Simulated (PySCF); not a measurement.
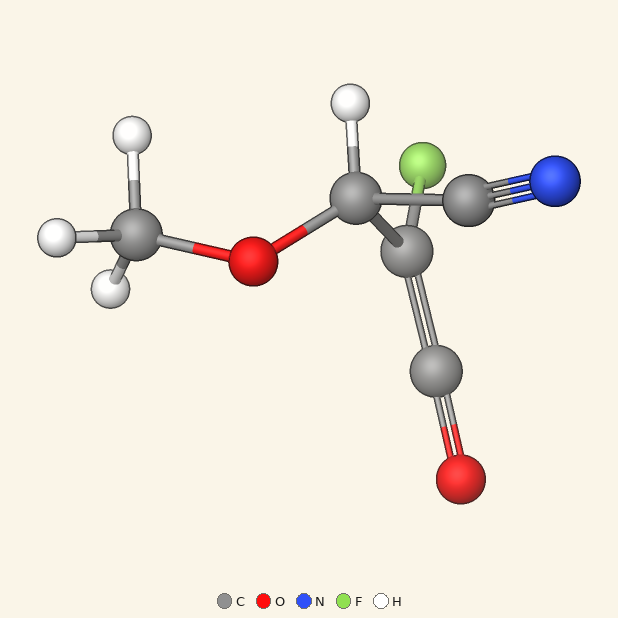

Geometry: a frame of a GFN2-xTB molecular-dynamics simulation, not a minimum. Properties computed with PBE0/pcSseg-1, gas phase (PySCF 2.14.0).

> What is the dipole moment?

4.56 D.

> What is the LUMO energy (Kohn–Sham orbital)?

−2.78 eV.

> Give the HOMO energy (Kohn–Sham orbital) at this level.

−7.49 eV.

The PBE0/pcSseg-1 NMR shielding run behind this (13 atoms in its input) took 60 s of wall time on one thread (processor not recorded).
